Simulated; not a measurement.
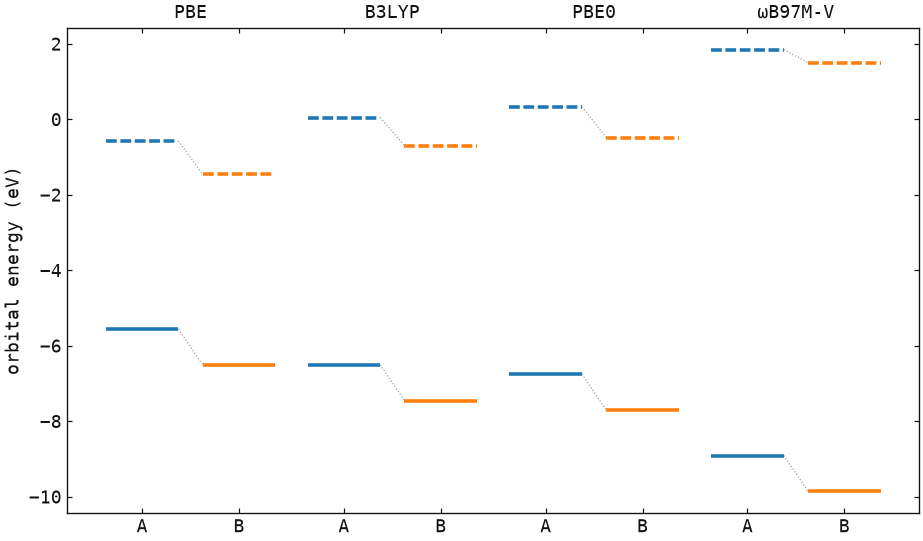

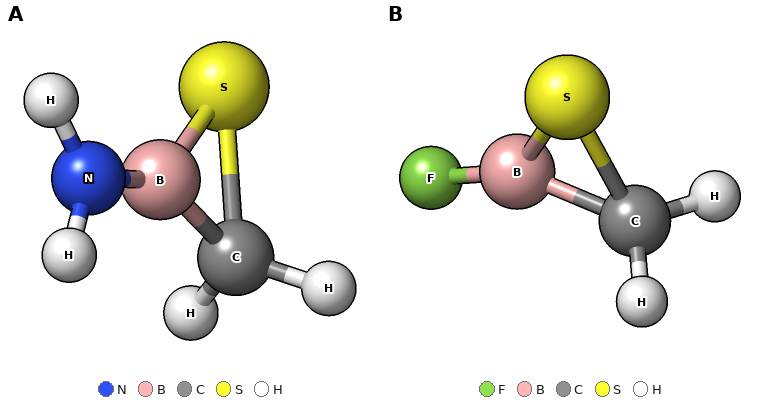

One change: A, CH₄BNS (SMILES NB1CS1), becomes B, CH₂BFS (SMILES FB1CS1). NH₂ on B is replaced by F. HOMO (solid) and LUMO (dashed) computed in def2-TZVPP at PBE0-D4/def2-TZVP geometries, both minima by their frequencies, gas phase. Empty levels above zero depend strongly on the basis.

> What does the change do to HOMO and LUMO?

PBE: the HOMO falls by 0.94 eV, the LUMO falls by 0.89 eV, and the separation goes from 4.99 to 5.04 eV. B3LYP: the HOMO falls by 0.95 eV, the LUMO falls by 0.74 eV, and the separation goes from 6.55 to 6.76 eV. PBE0: the HOMO falls by 0.95 eV, the LUMO falls by 0.82 eV, and the separation goes from 7.08 to 7.22 eV. ωB97M-V: the HOMO falls by 0.95 eV, the LUMO falls by 0.34 eV, and the separation goes from 10.75 to 11.36 eV.

> Do the functionals agree on the effect?

They agree on the direction for both levels; the HOMO shift lies between −0.95 and −0.94 eV and the LUMO shift between −0.89 and −0.34 eV, while the separations themselves differ by up to 6.3 eV between functionals.
